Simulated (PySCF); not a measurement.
# CH4Se (SMILES C[SeH]) at 6 levels

Aim: a comparison of 6 runs (HF/STO-3G, M06-2X/def2-SVPD, SVWN5/def2-SVPD, wB97M-V/def2-SVPD, wB97X/def2-SVPD, CCSD(T)/def2-SVPD) of CH4Se. 

The results are computed with PySCF 2.14.0.

3 further runs of the same task are left out: 3 set aside as unsound or not needed.

## 1. Starting point

The species is CH4Se (6 atoms), meant as a singlet with charge 0. As SMILES, `C[SeH]`. Geometry: relaxed at PBE0-D4/def2-TZVP.

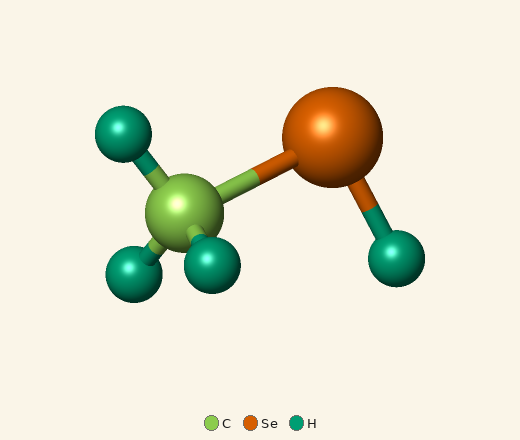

The structure, seen from a chosen angle (carbon green, selenium orange, hydrogen teal).

## 2. The energy at HF/STO-3G (run 1)

calc.py

```python
from pyscf import gto, scf

system = gto.M(
    atom='''
C     -0.134400    -0.353500    -0.393800
Se     0.854300     0.256800     1.170700
H     -1.197900    -0.413200    -0.174800
H      0.243900    -1.350000    -0.617200
H      0.051300     0.300400    -1.242700
H      0.182800     1.559600     1.257800
''',
    charge=0,
    basis='sto-3g',
    verbose=3,
    max_memory=1860,
)

calc0 = scf.RHF(system)
calc0.conv_tol = 1e-10
calc0.kernel()
if not calc0.converged:
    calc0 = calc0.newton().run(calc0.mo_coeff, calc0.mo_occ)

e_tot = calc0.e_tot
print('E(%s) = %.9f' % ('HF', e_tot))
```

The run is started by

```sh
$ OMP_NUM_THREADS=1 python calc.py
```

The log of the run:

```text
converged SCF energy = -2413.27650237744
E(HF) = -2413.276502377
```

It took 3.3 s on 1 thread of Intel Xeon at 2.50GHz (Skylake/Cascade Lake), shared host; peak memory 0.099 GiB.

## 3. A single-point energy at M06-2X/def2-SVPD (run 2)

job.py

```python
# C[SeH]
from pyscf import gto, dft

mol = gto.M(
    atom=[
    ('C', (-0.134400, -0.353500, -0.393800)),
    ('Se', (0.854300, 0.256800, 1.170700)),
    ('H', (-1.197900, -0.413200, -0.174800)),
    ('H', (0.243900, -1.350000, -0.617200)),
    ('H', (0.051300, 0.300400, -1.242700)),
    ('H', (0.182800, 1.559600, 1.257800)),
],
    max_memory=1860,
    basis='def2-svpd',
    verbose=4,
)

myscf = dft.RKS(mol)
myscf.xc = 'm06-2x'
myscf.grids.level = 5
myscf.conv_tol = 1e-10
myscf.kernel()
if not myscf.converged:
    myscf = myscf.newton().run(myscf.mo_coeff, myscf.mo_occ)

energy = myscf.e_tot
print('E(%s) = %.9f' % ('M06-2X', energy))
```

The run is started by

```sh
$ OMP_NUM_THREADS=1 python job.py
```

The log of the run:

```text
PySCF version 2.14.0

[... 75 lines left out ...]
converged SCF energy = -2441.73620841216
E(M06-2X) = -2441.736208412
```

Run time: 77 s. Hardware: 1 thread of Intel Xeon at 2.50GHz (Skylake/Cascade Lake), shared host; peak memory 0.49 GiB.

## 4. The energy at SVWN5/def2-SVPD (run 3)

job.py

```python
from pyscf import gto, dft

mol = gto.M(
    atom='''
C     -0.134400    -0.353500    -0.393800
Se     0.854300     0.256800     1.170700
H     -1.197900    -0.413200    -0.174800
H      0.243900    -1.350000    -0.617200
H      0.051300     0.300400    -1.242700
H      0.182800     1.559600     1.257800
''',
    max_memory=1860,
    verbose=3,
    basis='def2-svpd',
    spin=0,
)

myscf = dft.RKS(mol, xc='svwn')
myscf.conv_tol = 1e-10
myscf.grids.level = 5
myscf.kernel()
if not myscf.converged:
    myscf = myscf.newton().run(myscf.mo_coeff, myscf.mo_occ)

etot = myscf.e_tot
print('E = %.10f Eh' % etot)
```

The run is started by

```sh
$ OMP_NUM_THREADS=1 python job.py
```

The log of the run:

```text
converged SCF energy = -2437.92844461177
E = -2437.9284446118 Eh
```

Wall time 18 s (1 thread of Intel Xeon at 2.50GHz (Skylake/Cascade Lake), shared host); peak memory 0.3 GiB.

Runs 4 to 5 aren't shown in full; the table further down has their settings and results.

## 5. The energy at CCSD(T)/def2-SVPD (run 6)

run.py

```python
# C[SeH]
from pyscf import gto, cc

molecule = gto.Mole()
molecule.atom = '''
C     -0.253979    -0.668018    -0.744174
Se     1.614393     0.485282     2.212302
H     -2.263703    -0.780835    -0.330324
H      0.460904    -2.551130    -1.166339
H      0.096943     0.567674    -2.348363
H      0.345442     2.947217     2.376898
'''
molecule.unit = 'bohr'
molecule.max_memory = 1860
molecule.verbose = 3
molecule.basis = 'def2-svpd'
molecule.build()

mf = molecule.RHF()
mf.conv_tol = 1e-10
mf.kernel()
if not mf.converged:
    mf = mf.newton().run(mf.mo_coeff, mf.mo_occ)

mycc = cc.CCSD(mf, frozen=10)
mycc.kernel()
e_t = mycc.ccsd_t()
etot = mycc.e_tot + e_t
print('Final energy', etot)
```

The run is started by

```sh
$ OMP_NUM_THREADS=1 python run.py
```

The log of the run:

```text
converged SCF energy = -2439.71149823803
E(CCSD) = -2440.138733930175  E_corr = -0.4272356921433995
CCSD(T) correction = -0.0123911499475306
Final energy -2440.151125080123
```

It took 59 s on 1 thread of Intel Xeon at 2.50GHz (Skylake/Cascade Lake), shared host; peak memory 0.48 GiB.

## 6. Overview of the runs

```
run              level  integration grid  nlc grid   energy (Eh)  dipole moment (D) of the reference  HOMO energy (eV)  LUMO energy (eV)  wall time
  1          HF/STO-3G                 –         –  -2413.276502                                1.55             -7.03             10.13      3.3 s
  2   M06-2X/def2-SVPD                 5         –  -2441.736208                                1.48             -7.63              0.32       77 s
  3    SVWN5/def2-SVPD                 5         –  -2437.928445                                1.43             -5.45             -1.04       18 s
  4  wB97M-V/def2-SVPD                 5         1  -2441.570048                                1.41             -8.73              1.10    2.9 min
  5    wB97X/def2-SVPD                 5         –  -2441.761423                                1.45             -8.83              1.75       69 s
  6  CCSD(T)/def2-SVPD                 –         –  -2440.151125                                1.58             -9.14              1.95       59 s
```

## 7. Outcome

| quantity | value |
| --- | --- |
| run 6: total energy | -2440.15113 Eh |
| run 6: dipole moment (Hartree–Fock density) | 1.58 D |
| run 6: HOMO energy (Hartree–Fock orbitals) | -9.14 eV |
| run 6: LUMO energy (Hartree–Fock orbitals) | 1.95 eV |
| run 6: HOMO–LUMO gap (Hartree–Fock orbitals) | 11.09 eV |
| run 6: correlation energy (10 core orbitals frozen) | -439.6 mEh |
| run 6: (T) correction | -12.39 mEh |
| run 6: T1 diagnostic | 0.008 |

**Reading.** Over runs 1, 2, 3, 4, 5 the dipole moment (its size) runs from 1.41 D (wB97M-V/def2-SVPD) to 1.55 D (HF/STO-3G). The two ends differ in method and basis. Over runs 1, 2, 3, 4, 5 the HOMO–LUMO gap runs from 4.41 eV (SVWN5/def2-SVPD) to 17.16 eV (HF/STO-3G). Totals of different functionals can't be ranked against each other. In run 1 the basis is minimal, so the values are rough. All runs together took 6.7 min, the longest 2.9 min.
